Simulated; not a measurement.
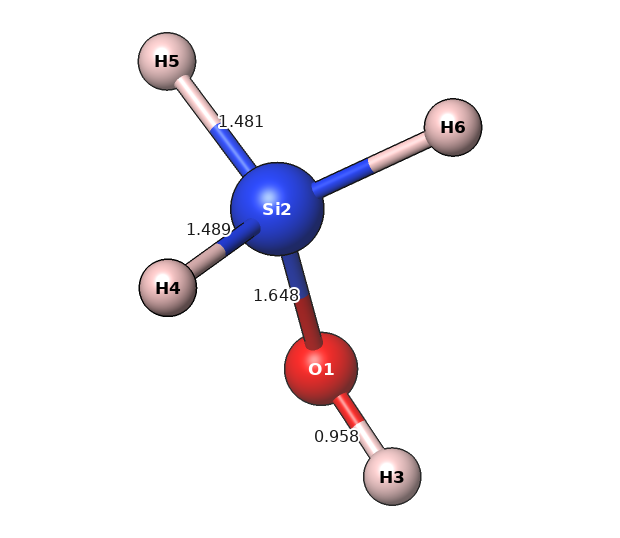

Bond lengths are marked in Å; every bond is drawn as one stick. The computed structure is the end point of a PBE0-D4/def2-TZVP optimisation. No frequency run is at hand to confirm it as a minimum.

Which of the marked bonds are single, double, triple or aromatic?

Answer. O1–Si2 single; O1–H3 single; Si2–H4 single; Si2–H5 single.

Write the SMILES.

Answer. O[SiH3]

The PBE0-D4/def2-TZVP relaxation behind this (6 atoms in its input) took 7 s (wall time) on 2 threads of Intel Xeon Platinum 8259CL. The host was shared with other jobs. The program was a development build.
